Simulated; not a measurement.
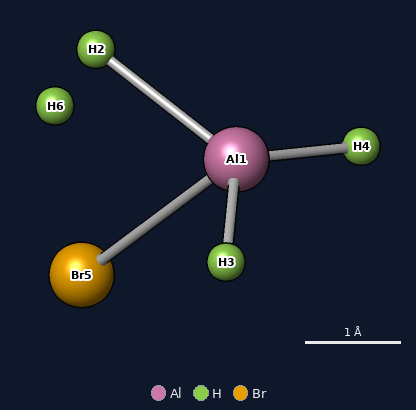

Fig. 1: The input geometry (ball-and-stick view, seen at a tilt; atoms are numbered from 1 in the order of the input). Sticks mark near contacts.

# Geometry relaxation of AlH₄Br

System: AlH₄Br.
Method: RKS PBE0/def2-SVP.

The input holds or restrains some coordinates. It belongs to a series of runs on one base structure; here: pulled along the bonds that form and break, towards end B. Figures and captions count atoms from 1; the log counts them from 0 in places.

### Input
```yaml
crystal:
  periodic: [false, false, false]
  atoms:
    - { symbol: Al, position_ang: [0.0, 0.0, 0.0] }
    - { symbol: H, position_ang: [0.0, 0.0, 1.91] }
    - { symbol: H, position_ang: [1.351, 0.0, -0.78] }
    - { symbol: H, position_ang: [-1.351, 0.0, -0.78] }
    - { symbol: Br, position_ang: [0.1133, -2.5693, 0.8545] }
    - { symbol: H, position_ang: [0.0424, -0.9624, 2.0002] }
basis:
  gaussian: { orbitals: def2-SVP }
hamiltonian:
  xc: pbe0
relax:
  f_tol: 0.15
  max_steps: 25
  restrain:
    - { distance: [0, 4], at: 2.41, k: 30.0 }
    - { distance: [5, 1], at: 0.66, k: 30.0 }
    - { distance: [0, 1], at: 2.76, k: 30.0 }
    - { distance: [5, 4], at: 2.75, k: 30.0 }
output:
  orbitals: {}
```

Hardware: 1 thread of Arm Neoverse V1, 24 GiB of memory available, shared host.

Run as:
```bash
dft run input.yaml --threads 1 --pin off --max-ram 2048MiB --backend cpu --events-out ev --progress --plain --runs-dir out
```

### The program's output
```
The last accepted step is kept in [file] (removed where the run ends without a failure and the disk answers)
Engine: dft, aarch64-unknown-linux-gnu
Functional definition: PBE0
  parameter a = 0.25
  parameter kappa = 0.804
  parameter beta = 0.06672455060314922
  exchange = (1 - a)*pbe_x(kappa = kappa, mu = beta*pi^2/3) + a*exact_x
  correlation = pbe_c(beta = beta)
724 factors; integrals over basis functions are off by at most 4.3e-4 eV
mean field evaluation 1: about -76684.5939 eV, gradient 1.3e1 eV
mean field evaluation 2: about -76684.5883 eV, gradient 1.4e1 eV
mean field evaluation 4: about -76685.2662 eV, gradient 3.3e-1 eV
mean field evaluation 8: about -76685.2709 eV, gradient 1.4e-2 eV
mean field -76685.27086956 eV, -2818.1317253128 hartree, gradient 1.1e-5 eV, S^2 0.000000; 0 other end points of the search recorded, 0 dependent functions left out
the calculation of the forces begins
reference -76685.27089629 eV, -2818.1317262950 hartree; 26, 26 occupied and 44, 44 virtual orbitals, 724 factors
relax step   1: F+E_penalty+E_count = -76685.27086956 eV  Δ(F+E_penalty+E_count) = +0.000e0 eV  max|allowed force component| = 2.596e0 eV/Å  E_restraint = 22.62095976 eV  max|allowed force component, restraints' pulls added| = 2.901e1 eV/Å  Δτ_max = 0.0000 Å  (23 SCF iters, accepted)
  distance Al 0 - Br 4 = 2.7100 Å
  distance H 5 - H 1 = 0.9675 Å
  distance Al 0 - H 1 = 1.9100 Å
  distance H 5 - Br 4 = 1.9748 Å
these checks for a lower state are left out or cut short: starts, cluster_reference, orbital_swaps, neighbouring_geometries, increment
724 factors; integrals over basis functions are off by at most 4.3e-4 eV
mean field evaluation 16: about -76684.9681 eV, gradient 9.9e0 eV
mean field -76685.64495633 eV, -2818.1454727481 hartree, gradient 5.3e-6 eV, S^2 0.000000; 0 other end points of the search recorded, 0 dependent functions left out
the calculation of the forces begins
reference -76685.64498309 eV, -2818.1454737313 hartree; 26, 26 occupied and 44, 44 virtual orbitals, 724 factors
relax step   2: F+E_penalty+E_count = -76685.64495633 eV  Δ(F+E_penalty+E_count) = -3.741e-1 eV  max|allowed force component| = 3.589e0 eV/Å  E_restraint = 8.32727811 eV  max|allowed force component, restraints' pulls added| = 1.556e1 eV/Å  Δτ_max = 0.1940 Å  (30 SCF iters, accepted)
  distance Al 0 - Br 4 = 2.6453 Å
  distance H 5 - H 1 = 0.7698 Å
  distance Al 0 - H 1 = 2.2432 Å
  distance H 5 - Br 4 = 2.2803 Å
these checks for a lower state are left out or cut short: starts, cluster_reference, orbital_swaps, neighbouring_geometries, increment
724 factors; integrals over basis functions are off by at most 4.6e-4 eV
mean field -76686.14074955 eV, -2818.1636928129 hartree, gradient 1.6e-5 eV, S^2 0.000000; 0 other end points of the search recorded, 0 dependent functions left out
the calculation of the forces begins
reference -76686.14077606 eV, -2818.1636937872 hartree; 26, 26 occupied and 44, 44 virtual orbitals, 724 factors
relax step   3: F+E_penalty+E_count = -76686.14074955 eV  Δ(F+E_penalty+E_count) = -4.958e-1 eV  max|allowed force component| = 3.463e0 eV/Å  E_restraint = 1.77080371 eV  max|allowed force component, restraints' pulls added| = 7.474e0 eV/Å  Δτ_max = 0.1949 Å  (26 SCF iters, accepted)
  distance Al 0 - Br 4 = 2.5153 Å
  distance H 5 - H 1 = 0.6950 Å
  distance Al 0 - H 1 = 2.5191 Å
  distance H 5 - Br 4 = 2.5316 Å
these checks for a lower state are left out or cut short: starts, cluster_reference, orbital_swaps, neighbouring_geometries, increment
724 factors; integrals over basis functions are off by at most 5.6e-4 eV
mean field evaluation 32: about -76686.6387 eV, gradient 1.1e-1 eV
mean field -76686.64229808 eV, -2818.1821243814 hartree, gradient 3.6e-6 eV, S^2 0.000000; 0 other end points of the search recorded, 0 dependent functions left out
the calculation of the forces begins
reference -76686.64232500 eV, -2818.1821253706 hartree; 26, 26 occupied and 44, 44 virtual orbitals, 724 factors
relax step   4: F+E_penalty+E_count = -76686.64229808 eV  Δ(F+E_penalty+E_count) = -5.015e-1 eV  max|allowed force component| = 3.423e0 eV/Å  E_restraint = 0.05120415 eV  max|allowed force component, restraints' pulls added| = 2.669e0 eV/Å  Δτ_max = 0.1928 Å  (26 SCF iters, accepted)
  distance Al 0 - Br 4 = 2.3804 Å
  distance H 5 - H 1 = 0.6900 Å
  distance Al 0 - H 1 = 2.7356 Å
  distance H 5 - Br 4 = 2.7178 Å
these checks for a lower state are left out or cut short: starts, cluster_reference, orbital_swaps, neighbouring_geometries, increment
724 factors; integrals over basis functions are off by at most 6.2e-4 eV
mean field -76686.80563102 eV, -2818.1881267560 hartree, gradient 7.5e-5 eV, S^2 0.000000; 0 other end points of the search recorded, 0 dependent functions left out
the calculation of the forces begins
reference -76686.80565791 eV, -2818.1881277443 hartree; 26, 26 occupied and 44, 44 virtual orbitals, 724 factors
relax step   5: F+E_penalty+E_count = -76686.80563102 eV  Δ(F+E_penalty+E_count) = -1.633e-1 eV  max|allowed force component| = 1.891e0 eV/Å  E_restraint = 0.07743047 eV  max|allowed force component, restraints' pulls added| = 5.735e-1 eV/Å  Δτ_max = 0.1954 Å  (22 SCF iters, accepted)
  distance Al 0 - Br 4 = 2.3742 Å
  distance H 5 - H 1 = 0.7180 Å
  distance Al 0 - H 1 = 2.7731 Å
  distance H 5 - Br 4 = 2.7684 Å
these checks for a lower state are left out or cut short: starts, cluster_reference, orbital_swaps, neighbouring_geometries, increment
724 factors; integrals over basis functions are off by at most 6.3e-4 eV
mean field -76686.83572551 eV, -2818.1892327084 hartree, gradient 2.3e-5 eV, S^2 0.000000; 0 other end points of the search recorded, 0 dependent functions left out
the calculation of the forces begins
reference -76686.83575228 eV, -2818.1892336921 hartree; 26, 26 occupied and 44, 44 virtual orbitals, 724 factors
relax step   6: F+E_penalty+E_count = -76686.83572551 eV  Δ(F+E_penalty+E_count) = -3.009e-2 eV  max|allowed force component| = 1.158e0 eV/Å  E_restraint = 0.14956622 eV  max|allowed force component, restraints' pulls added| = 2.192e0 eV/Å  Δτ_max = 0.1915 Å  (22 SCF iters, rejected (line search))
  distance Al 0 - Br 4 = 2.3760 Å
  distance H 5 - H 1 = 0.7524 Å
  distance Al 0 - H 1 = 2.7474 Å
  distance H 5 - Br 4 = 2.7605 Å
these checks for a lower state are left out or cut short: starts, cluster_reference, orbital_swaps, neighbouring_geometries, increment
724 factors; integrals over basis functions are off by at most 6.1e-4 eV
mean field -76686.82892189 eV, -2818.1889826799 hartree, gradient 2.2e-5 eV, S^2 0.000000; 0 other end points of the search recorded, 0 dependent functions left out
the calculation of the forces begins
reference -76686.82894877 eV, -2818.1889836675 hartree; 26, 26 occupied and 44, 44 virtual orbitals, 724 factors
relax step   7: F+E_penalty+E_count = -76686.82892189 eV  Δ(F+E_penalty+E_count) = -2.329e-2 eV  max|allowed force component| = 1.751e0 eV/Å  E_restraint = 0.08083795 eV  max|allowed force component, restraints' pulls added| = 5.446e-2 eV/Å  Δτ_max = 0.0340 Å  (22 SCF iters, accepted)
  distance Al 0 - Br 4 = 2.3713 Å
  distance H 5 - H 1 = 0.7218 Å
  distance Al 0 - H 1 = 2.7552 Å
  distance H 5 - Br 4 = 2.7569 Å
724 factors; integrals over basis functions are off by at most 6.1e-4 eV
mean field evaluation 64: about -76686.8289 eV, gradient 9.6e-4 eV
```

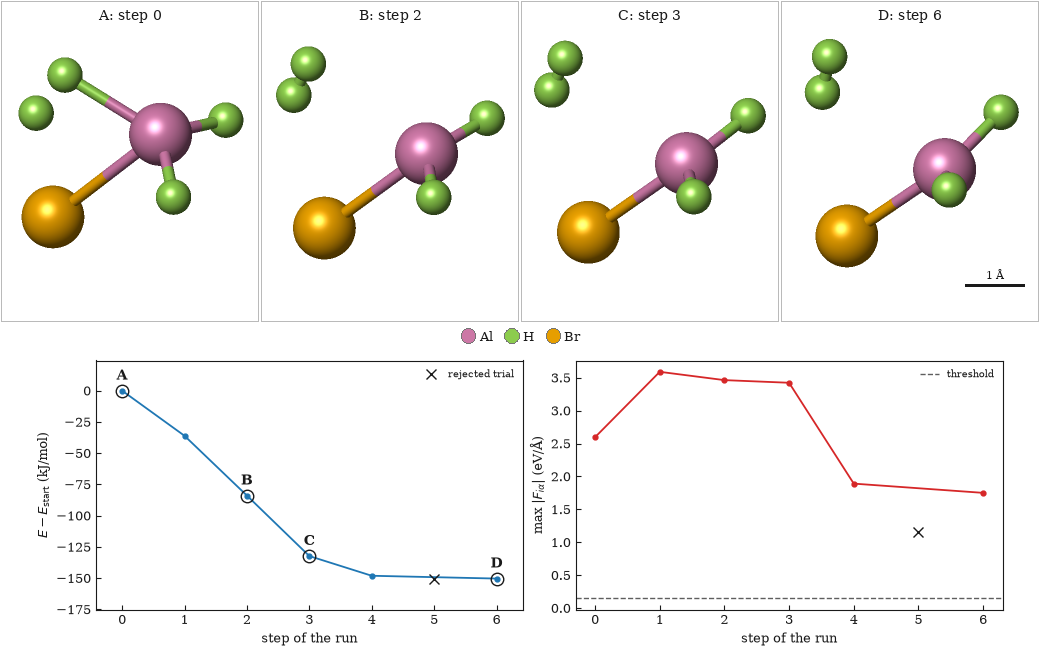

Fig. 2: Frames of the restrained relaxation (ball-and-stick view, seen at a tilt) above the curves, on which the letters mark them (the first geometry is step 0 here and step 1 in the log).

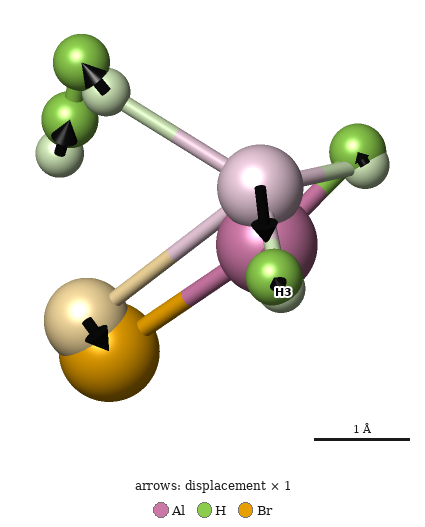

Fig. 3: Start (faint) and end (solid) with the displacements as black arrows, at true length (ball-and-stick view, seen at a tilt). The two geometries are laid on each other by the best rigid fit. Al1 moves most after the best rigid fit: 0.67 Å. Largest moves by element: Al 0.67 Å, H 0.44 Å, Br 0.42 Å. Among the contacts that change: Al1–H2 1.910 → 2.755 Å, Al1–Br5 2.710 → 2.371 Å, H2–H6 0.968 → 0.722 Å, Al1–H3 1.560 → 1.576 Å. New bonds form: H2–H6 (0.97 → 0.72 Å). Among the angles that change: H3–Al1–Br5 97.0° → 116.8°, H4–Al1–Br5 101.2° → 116.8°, H3–Al1–H4 120.0° → 126.3°. The energy falls by 150.3 kJ/mol in 6 geometry steps. Largest force component: 2.6 eV/Å at the start, 1.8 eV/Å at the end. The line search rejected the trial step at point 5 (counted from 0) and went back. (Atoms are counted from 1 in the order of the input.)

```
mean field -76686.82892189 eV, -2818.1889826799 hartree, gradient 2.2e-5 eV, S^2 0.000000; 1 other end points of the search recorded, 0 dependent functions left out
the calculation of the forces begins
reference -76686.82894877 eV, -2818.1889836675 hartree; 26, 26 occupied and 44, 44 virtual orbitals, 724 factors
Total energy: -76686.82894877 eV, -2818.1889836675 hartree
Atom 0 at     0.025364    -0.553145    -0.365014 Å, force     0.026631    -1.017270     0.533597 eV/Å
Atom 1 at     0.003009     0.140931     2.301234 Å, force    -0.058975     1.750965     0.402275 eV/Å
Atom 2 at     1.413341     0.135960    -0.649693 Å, force     0.024375     0.008969    -0.003316 eV/Å
Atom 3 at    -1.397044     0.067697    -0.635800 Å, force    -0.026072     0.007553    -0.005406 eV/Å
Atom 4 at     0.083820    -2.774183     0.463728 Å, force    -0.022626     0.865337    -0.514447 eV/Å
Atom 5 at     0.027209    -0.548960     2.090245 Å, force     0.056667    -1.615554    -0.412703 eV/Å
Dipole moment:    -0.009995     0.379000    -0.051633 e Å
```

### Trajectory as extended XYZ (Å, eV, eV/Å), 7 frames, from step=1 to step=7
```
6
Properties=species:S:1:pos:R:3:forces:R:3 step=1 energy=-76685.27087
Al    0.0000    0.0000    0.0000    0.1162  -2.5964   0.5629
H     0.0000    0.0000    1.9100    0.0226  -0.3149  -0.0139
H     1.3510    0.0000   -0.7800    0.4672   0.6236   0.3056
H    -1.3510    0.0000   -0.7800   -0.4863   0.5384   0.3358
Br    0.1133   -2.5693    0.8545   -0.0833   0.8443   0.0756
H     0.0424   -0.9624    2.0002   -0.0364   0.9051  -1.2659
6
Properties=species:S:1:pos:R:3:forces:R:3 step=2 energy=-76685.64496
Al    0.0041   -0.1175   -0.1382    0.0672  -3.5894   0.8582
H     0.0010   -0.0207    2.1028   -0.0504   1.2124   0.1410
H     1.3673    0.0066   -0.7848    1.0121   0.8192  -0.0011
H    -1.3663    0.0055   -0.7838   -0.9414   0.7136   0.0890
Br    0.1148   -2.6162    0.7230   -0.1049   1.1825  -0.6777
H     0.0348   -0.7895    2.0856    0.0174  -0.3383  -0.4093
6
Properties=species:S:1:pos:R:3:forces:R:3 step=3 energy=-76686.14075
Al    0.0080   -0.2737   -0.2547    0.0163  -3.2415   0.6924
H    -0.0003    0.0134    2.2479   -0.1515   3.4634   0.3806
H     1.3908    0.0252   -0.7869    0.9352   0.7747  -0.0690
H    -1.3874    0.0217   -0.7834   -0.8120   0.6398   0.0362
Br    0.1145   -2.6399    0.5917   -0.1188   1.3089  -0.6649
H     0.0301   -0.6785    2.1901    0.1308  -2.9452  -0.3753
6
Properties=species:S:1:pos:R:3:forces:R:3 step=4 energy=-76686.64230
Al    0.0101   -0.4462   -0.3408    0.1112  -1.5843   0.0811
H    -0.0022    0.0728    2.3451   -0.1481   3.4231   0.4290
H     1.4313    0.0703   -0.7832   -0.0253   0.2802   0.1581
H    -1.4215    0.0562   -0.7737    0.0231   0.1875   0.2009
Br    0.1106   -2.6731    0.4941   -0.0985   0.8501  -0.4510
H     0.0274   -0.6117    2.2632    0.1376  -3.1567  -0.4181
6
Properties=species:S:1:pos:R:3:forces:R:3 step=5 energy=-76686.80563
Al    0.0295   -0.5857   -0.3684    0.0447  -0.6378   0.4695
H    -0.0046    0.1363    2.3089   -0.0774   1.8913   0.4885
H     1.4076    0.1659   -0.6647   -0.1630  -0.2287   0.0574
H    -1.3859    0.0976   -0.6314    0.1343  -0.1935   0.0364
Br    0.0840   -2.8023    0.4803   -0.0164   0.9387  -0.5617
H     0.0252   -0.5436    2.0800    0.0778  -1.7701  -0.4902
6
Properties=species:S:1:pos:R:3:forces:R:3 step=6 energy=-76686.83573 accepted=F
Al    0.0268   -0.5223   -0.3980    0.0342  -1.1576   0.5329
H     0.0137    0.1355    2.2695   -0.0034   0.5608   0.0453
H     1.4271    0.1323   -0.7166   -0.0359   0.0483   0.0256
H    -1.4079    0.0685   -0.6867    0.0331   0.0447   0.0222
Br    0.0899   -2.7290    0.4805   -0.0284   0.8440  -0.5622
H     0.0062   -0.6168    2.2559    0.0005  -0.3402  -0.0639
6
Properties=species:S:1:pos:R:3:forces:R:3 step=7 energy=-76686.82892
Al    0.0254   -0.5531   -0.3650    0.0266  -1.0173   0.5336
H     0.0030    0.1409    2.3012   -0.0590   1.7510   0.4023
H     1.4133    0.1360   -0.6497    0.0244   0.0090  -0.0033
H    -1.3970    0.0677   -0.6358   -0.0261   0.0076  -0.0054
Br    0.0838   -2.7742    0.4637   -0.0226   0.8653  -0.5144
H     0.0272   -0.5490    2.0902    0.0567  -1.6156  -0.4127
```

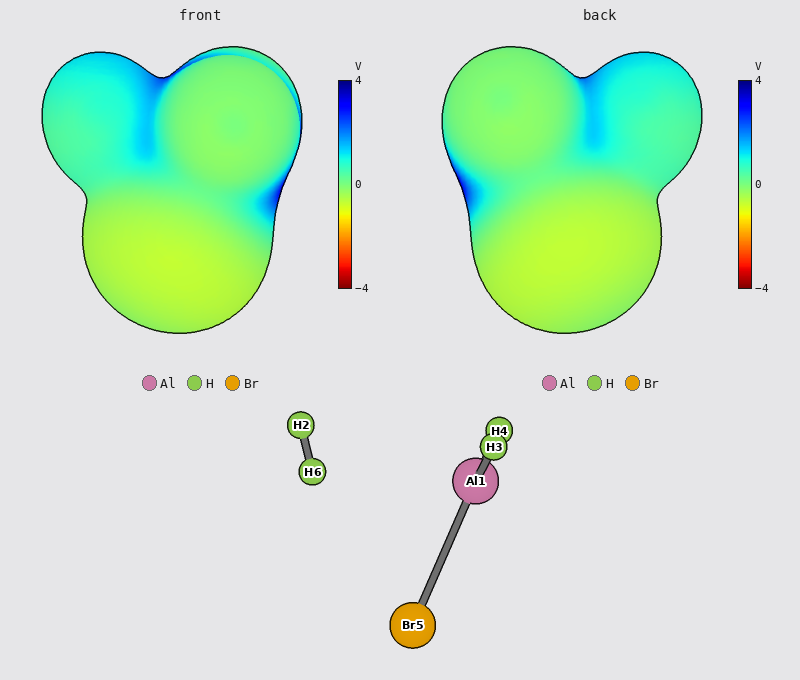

Fig. 4: The electrostatic potential painted on the density surface at 0.002 e/bohr³, seen face on and from behind; the colour scale runs from red (negative) to blue (positive). The bare structure is drawn below in the same view.

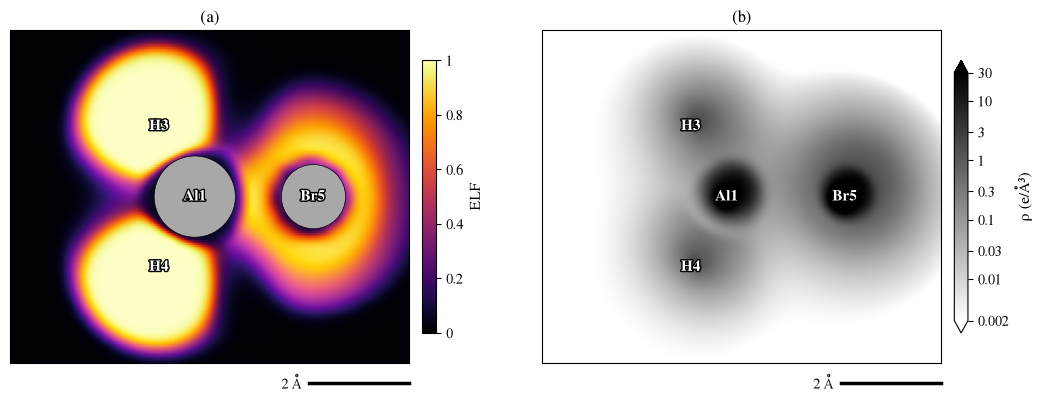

Fig. 5: (a) electron localisation function; (b) electron density on the plane of atoms H3, Al1 and H4. Grey discs, where drawn, cover atomic cores. Atoms in the plane: Al, H and Br.

### Key numbers

- outcome: converged under the restraints of the input
- total energy: −76686.8289 eV
- mean-field energy: −76686.8289 eV
- largest force (length of the vector) at the end, held atoms and coordinates included: 1.798 eV/Å
- wall time: 16 s
- peak memory: 0.13 GiB
